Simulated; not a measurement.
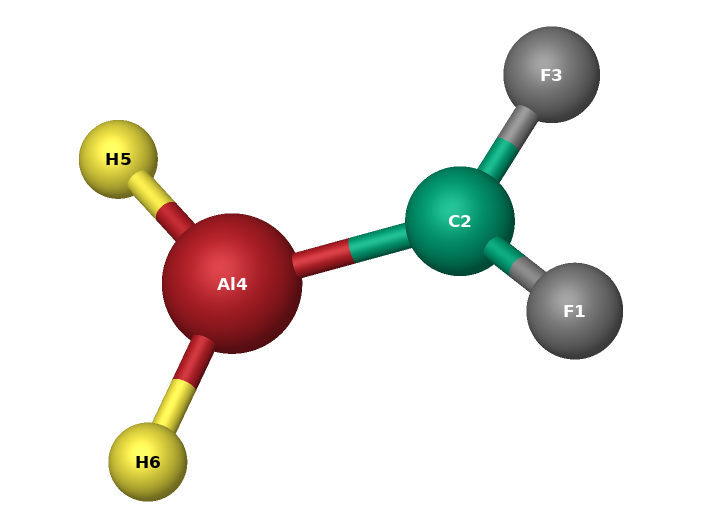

Atoms carry their numbers in the input. State: charge −1, singlet. Computed geometry: PBE0-D4/def2-TZVPD optimisation. No frequency run is at hand to confirm it as a minimum.

Estimate the angles F1–C2–F3, F1–C2–Al4, C2–Al4–H5, H5–Al4–H6.

| angle | degrees |
| --- | --- |
| F1–C2–F3 | 104.7 |
| F1–C2–Al4 | 127.7 |
| C2–Al4–H5 | 120.0 |
| H5–Al4–H6 | 120.0 |

Cost: the PBE0-D4/def2-TZVPD run behind this (6 atoms in its input) took 94 s (wall time) on 2 threads of Arm Neoverse N1. The host was shared with other jobs. The program was a development build.
